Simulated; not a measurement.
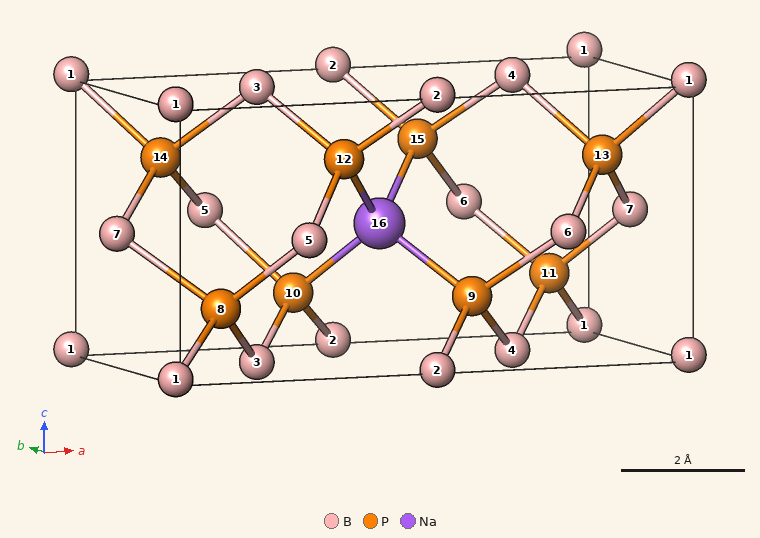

Figure 1. The input geometry (ball-and-stick view of the cell of the calculation, seen slightly off an axis; atoms are numbered from 1 in the order of the input). Near neighbours in the crystal (not all of them lie inside the picture): B has 4 P at 1.71 to 2.13 Å; P has 4 B at 1.76 to 2.13 Å; P has 3 B at 1.71 to 2.13 Å and 1 Na at 1.93 to 2.02 Å; Na has 4 P at 1.93 to 2.02 Å.

# Single-point calculation, with input and output: NaB₇P₈ (charge −2)

- system: NaB₇P₈ (defect cell, 16 atoms in the cell, total charge −2)
- method: DFT, PBEsol, PAW, plane waves

Figures and captions count atoms from 1; the log counts them from 0 in places.

**The program's output**
```
Pseudopotentials: kind: paw
Functional definition: PBEsol
  exchange = pbesol_x
  correlation = pbesol_c
Crystal: 16 atoms, lattice volume = 184.714 Å³
Basis set: ecut = 420 eV, 3639 PW (Γ), exchange–correlation on 128×64×64 points (8 copies of the dense FFT grid, shifted against one another)
Bands: 52, of which v1, the nominal top of the filled ones, is band 36 counted from 1 (35 counted from 0)
Symmetry: 1 space group operations
Space group: P1 (ITA 1), of the structure as read, at distance tolerance 5.7e-5 Å
k-points: 4 of 8 (time reversal used)
Non-local potential: B, projectors of the file, l = 0: 2, l = 1: 2, l = 2: 1
Non-local potential: P, projectors of the file, l = 0: 2, l = 1: 2, l = 2: 2
Non-local potential: Na, projectors of the file, l = 0: 3, l = 1: 2, l = 2: 1
PAW form: soft (Blöchl's): semilocal exchange-correlation on the pseudo side does not see the compensation charge
PAW frozen core: B, regenerated for the run's functional, and the local potential with it (the file was generated under x = pbe(κ = 0.804, μ = 0.2195149727645171), c = pbe(β = 0.06672455060314922))
PAW frozen core: P, regenerated for the run's functional, and the local potential with it (the file was generated under x = pbe(κ = 0.804, μ = 0.2195149727645171), c = pbe(β = 0.06672455060314922))
PAW frozen core: Na, regenerated for the run's functional, and the local potential with it (the file was generated under x = pbe(κ = 0.804, μ = 0.2195149727645171), c = pbe(β = 0.06672455060314922))
PAW one-centre angular grid: B, 110 points (default); XC on 64 Gauss nodes
PAW one-centre angular grid: P, 110 points (default); XC on 64 Gauss nodes
PAW one-centre angular grid: Na, 110 points (default); XC on 64 Gauss nodes
Initial density: superposition of atomic densities (neutral atoms scaled as one to the charged cell's electrons: chi_scale 0, normalization atom), corrected by the library's trained network
Initial wavefunctions: pseudopotential atomic-orbital guess
Functional: x = pbesol(κ = 0.804, μ = 0.12345679012345678), c = pbesol(β = 0.046)
SCF iter   1: F=—  HF=-8438.557576 eV  |F-HF|=—  |Δ(HF+E_count)|=         —  Δρ=3.66e-2  dr2=2.43e0  ethr=1.77e-3  ⟨swp⟩=8.2  Hψ=1095  notcnv=0  defer=5
preconditioner: auto → Resta (q_TF=auto, 2.332 Å⁻¹)  ε∞=4.9  [insulator: Δε(μ)=0.663 eV  Ē_g=11.541 eV  σ=0.010 eV  W_gap=1.00  n_scr=38 (ndim 8)  ℏωp=22.9 eV  f_vac=0.000  D(μ)=0.00/eV (n_scr^D=0)  ε∞_Penn≈4.9]
SCF iter   2: F=—  HF=-8437.649591 eV  |F-HF|=—  |Δ(HF+E_count)|=   9.08e-1  Δρ=1.30e-2  dr2=3.75e-1  ethr=1.77e-3  ⟨swp⟩=2.0  Hψ=410  notcnv=0  defer=38
SCF iter   3: F=—  HF=-8437.495764 eV  |F-HF|=—  |Δ(HF+E_count)|=   1.54e-1  Δρ=4.62e-3  dr2=5.40e-2  ethr=5.21e-4  ⟨swp⟩=2.0  Hψ=336  notcnv=0  defer=38
SCF iter   4: F=—  HF=-8437.476075 eV  |F-HF|=—  |Δ(HF+E_count)|=   1.97e-2  Δρ=1.09e-3  dr2=6.75e-3  ethr=7.50e-5  ⟨swp⟩=2.5  Hψ=347  notcnv=0  defer=38
SCF iter   5: F=—  HF=-8437.475207 eV  |F-HF|=—  |Δ(HF+E_count)|=   8.68e-4  Δρ=4.04e-4  dr2=1.73e-4  ethr=9.38e-6  ⟨swp⟩=2.5  Hψ=251  notcnv=0  defer=38
SCF iter   6: F=—  HF=-8437.475246 eV  |F-HF|=—  |Δ(HF+E_count)|=   3.85e-5  Δρ=9.04e-5  dr2=1.51e-5  ethr=2.41e-7  ⟨swp⟩=2.0  Hψ=314  notcnv=0  defer=38
SCF iter   7: F=—  HF=-8437.475262 eV  |F-HF|=—  |Δ(HF+E_count)|=   1.64e-5  Δρ=1.60e-5  dr2=5.88e-7  ethr=2.09e-8  ⟨swp⟩=3.0  Hψ=348  notcnv=0  defer=38
SCF iter   8: F=-8437.475262 eV  HF=-8437.475262 eV  |F-HF|=5.72e-8  |Δ(HF+E_count)|=   1.85e-7  Δρ=4.28e-6  dr2=8.57e-8  ethr=1.39e-10  ⟨swp⟩=20.5  Hψ=1730  notcnv=0
SCF 1 converged in 8 iterations: F = -8437.475262 eV  dr2 = 8.57e-8
  greatest PAW one-centre occupation: 1.019 electrons in one spin orbital (limit 2), on the Na atom at site 15 (counted from 0), in its partial waves of l = 1
SCF converged after 8 iterations
Free energy (F): -8437.475262 eV
Harris-Foulkes:  -8437.475262 eV  (|F-HF|=5.72e-8)
Internal energy: -8437.475262 eV  (E = F + TS)
E sigma→0 (E₀):  -8437.475262 eV
Fermi energy:    10.901306 eV
--- Per-component energies (eV) ---
  E_band       = 47.694545
  E_kinetic    = 1106.484400
  E_local      = -2022.339088  (includes V_loc(G=0)·N_el)
  E_nonlocal   = 488.681195
  E_hartree    = 722.871861
  E_xc         = -789.848451
  E_vxc        = -853.067167  (∫ρ·V_xc dr)
  E_paw        = -5217.247679  (= ΣΔE_a)
  E_vpaw       = -117.808007  (= ΣTr[D̂ρ^β])
  E_aug_tail   = -0.000011  (compensation charges beyond the density's cutoff)
  E_ewald      = -2726.603928
  E_core_change = 0.526439  (= ΣΔE_core)
  E_smearing   = -0.000000  (= −TS)
  E_closure    = -0.000000  (closes the sum)
  E_deformation_potential = -33.904757  (in the stress; not in F)
  Σ components = -8437.475262   (vs F -8437.475262, Δ=0.00e0)
--- Forces (eV/Å), atoms counted from 1 ---
  atom   1  B      0.32595940    -1.24309492    -1.62983045
  atom   2  B     -0.91468607    -0.84918326    -0.33004030
  atom   3  B     -3.28900276    -1.71545687    -3.65667352
  atom   4  B     -1.65205815    -1.75141624    -2.78065392
  atom   5  B     -1.49101376    -1.62281016    -0.96826892
  atom   6  B     -1.74228625    -0.48763838     0.18710394
  atom   7  B      4.13056867    -0.93124454     0.15502275
  atom   8  P     -1.54121400    -0.15457214     1.73473750
  atom   9  P      6.05978070    -5.27205067    -3.40522373
  atom  10  P     -2.33554023     8.79291343    -1.97899236
  atom  11  P      1.03573866     5.20372104    -0.09106652
  atom  12  P     -2.91937465    -3.93578480     4.75770988
  atom  13  P     -1.07258683    -1.84276057     2.25867799
  atom  14  P      0.04810903     0.99235154     0.44338988
  atom  15  P      5.12224735     4.82163625     3.21948006
  atom  16  Na     0.23520647    -0.00462101     2.08464299
  max |Σ_I F_I| component: 1.52e-4 eV/Å
--- Charged-cell corrections in eV (Makov–Payne, q = -2.000 e, ε = 11.000) ---
  F (periodic)     = -8437.475262  (uncorrected; the corrections below are reported, never added to it)
  E_corr1          = +1.045953  (monopole, q²α_M/2εL)
  F Makov-Payne    = -8436.429309  (F + E_corr1; no measured alignment; for a localised charge, not one spread in a band: unchecked)
--- Band table (eV) ---
  k-point 0: bands = ["-42.0159", "-14.4421", "-14.3945", "-14.2832", "-5.2735", "-4.3613", "-2.9173", "-2.7055", "-2.2495", "-1.9129", "-1.5108", "-0.8376", "1.0519", "1.4885", "1.9257", "2.2143", "2.6595", "3.3257", "3.6854", "4.1701", "4.3063", "4.6019", "4.9757", "5.5845", "5.7576", "5.9829", "6.1462", "6.7432", "6.8763", "7.0681", "7.3939", "7.6624", "8.4657", "8.7445", "9.3600", "10.5192", "11.4392", "11.9441", "12.1624", "12.3500", "12.6057", "13.2911", "13.5472", "13.9144", "14.0316", "14.3026", "14.4886", "14.7201", "14.9671", "15.3876", "15.5910", "16.0686"]
  k-point 1: bands = ["-42.0159", "-14.4427", "-14.3942", "-14.2830", "-5.2753", "-4.3495", "-3.0479", "-2.5321", "-2.4249", "-1.5541", "-1.4539", "-1.1256", "0.9888", "1.4527", "1.8410", "2.2059", "2.5284", "3.3892", "3.8709", "4.0966", "4.5028", "4.8508", "5.0739", "5.5165", "5.8842", "6.0164", "6.1698", "6.4312", "6.6810", "6.8284", "7.4667", "7.8138", "8.3687", "9.0013", "9.5963", "10.2214", "11.3316", "11.8061", "12.0269", "12.3351", "12.5494", "13.0899", "13.4781", "13.8322", "13.9895", "14.3398", "14.5690", "14.9324", "15.0926", "15.6523", "15.7446", "16.0328"]
  k-point 2: bands = ["-42.0159", "-14.4427", "-14.3942", "-14.2830", "-5.2741", "-4.3585", "-2.9490", "-2.7070", "-2.3294", "-1.6333", "-1.4428", "-1.0616", "1.0028", "1.4444", "1.8158", "2.2012", "2.5208", "3.4421", "3.7765", "4.2196", "4.6559", "4.7439", "4.9685", "5.5070", "5.7587", "5.9032", "6.1237", "6.6295", "6.7683", "7.0593", "7.4391", "7.6589", "8.2614", "9.1309", "9.5490", "10.1782", "11.3572", "11.6556", "12.1322", "12.2770", "12.7232", "13.1527", "13.3427", "13.9766", "14.1138", "14.2810", "14.6496", "14.7311", "15.0567", "15.4366", "15.7562", "15.8796"]
  k-point 3: bands = ["-42.0159", "-14.4421", "-14.3945", "-14.2832", "-5.2780", "-4.3370", "-3.0352", "-2.6061", "-2.2801", "-1.9844", "-1.2633", "-0.9469", "1.0278", "1.5412", "1.6213", "2.4604", "2.5923", "3.1515", "3.7965", "4.3283", "4.4801", "4.8032", "5.0932", "5.3832", "5.6089", "5.7616", "6.0907", "6.7059", "6.7265", "7.3062", "7.4052", "7.6173", "8.4862", "8.6563", "9.5150", "10.5269", "11.2719", "11.8944", "12.2457", "12.5035", "12.8385", "13.2001", "13.4926", "13.7911", "14.0494", "14.4762", "14.7159", "14.8919", "15.0419", "15.2022", "15.5165", "15.7925"]
--- Löwdin populations: 16 sites ---
  site symbol       q [e]
     0      B      3.7149
     1      B      3.7034
     2      B      3.7948
     3      B      3.7851
     4      B      3.7169
     5      B      3.6989
     6      B      3.8503
     7      P      4.3315
     8      P      4.8786
     9      P      4.8561
    10      P      4.2201
    11      P      4.8328
    12      P      4.2969
    13      P      4.4523
    14      P      4.9288
    15     Na      8.3232
  spilling = 0.008549 (of n_electrons = 72.000000)
```

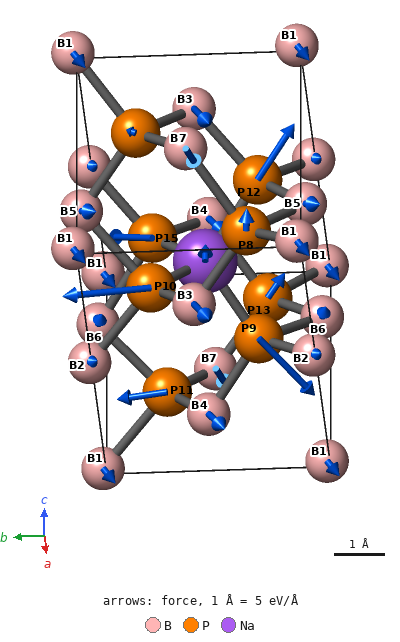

Figure 2. Forces on the atoms as blue arrows (ball-and-stick view of the cell of the calculation, seen at an oblique angle; atoms are numbered from 1 in the order of the input). The largest act on P10 (9.31 eV/Å); P9 (8.72 eV/Å); P15 (7.74 eV/Å); P12 (6.83 eV/Å), among others. 

The run was set up as follows.

**Input file**
```yaml
crystal:
  lattice:
    - [9.040378, 0.000000, 0.000000]
    - [0.000000, 4.520189, 0.000000]
    - [0.000000, 0.000000, 4.520189]
  atoms:
    - { symbol: B, position: [0.994351, 0.015524, 0.022680] }
    - { symbol: B, position: [0.503346, 0.009771, 0.012602] }
    - { symbol: B, position: [0.253019, 0.509579, 0.008638] }
    - { symbol: B, position: [0.751345, 0.511104, 0.008231] }
    - { symbol: B, position: [0.254505, 0.013150, 0.505387] }
    - { symbol: B, position: [0.757602, 0.004906, 0.493156] }
    - { symbol: B, position: [0.980783, 0.510782, 0.499008] }
    - { symbol: P, position: [0.132413, 0.260428, 0.240313] }
    - { symbol: P, position: [0.623783, 0.269920, 0.241687] }
    - { symbol: P, position: [0.366338, 0.717907, 0.228263] }
    - { symbol: P, position: [0.864253, 0.711330, 0.255708] }
    - { symbol: P, position: [0.368477, 0.241484, 0.765336] }
    - { symbol: P, position: [0.876388, 0.264636, 0.733741] }
    - { symbol: P, position: [0.114742, 0.751973, 0.738066] }
    - { symbol: P, position: [0.614073, 0.744231, 0.762852] }
    - { symbol: Na, position: [0.488345, 0.491189, 0.493901] }
kpoints:
  mp_grid: { grid: [2, 2, 2], shift: [0.5, 0.5, 0.5] }
hamiltonian:
  xc: pbesol
total_charge: -2
scf:
  occupations: { method: fermi_dirac, width: 0.01 }
output:
  forces: true
  eigenvalues: true
  populations: true
  charged_corrections: { epsilon: 11 }
  write_density: true
  write_potential: true
  elf: true
  volumetric_format: npy
```

Run as:
```bash
dft run in.yaml --threads 8 --pin off --max-ram 13300MiB --runs-dir r --events-out ev --progress --plain
```

**Key numbers**

```json
{"quantity": "outcome", "value": "converged"}
{"quantity": "electrons treated", "value": "72"}
{"quantity": "free energy", "value": "−8437.4753 eV"}
{"quantity": "Fermi energy", "value": "10.901 eV"}
{"quantity": "largest force (length of the vector)", "value": "9.311 eV/Å"}
{"quantity": "hardware", "value": "8 threads of Intel Xeon @ 2.50GHz, 14 GiB of memory available, shared host"}
{"quantity": "wall time", "value": "1.6 s (CPU time 8.7 s)"}
{"quantity": "peak memory", "value": "0.56 GiB"}
```

**Notes**

The k-point mesh may be coarse for a cell of this size, so the results may not be converged.
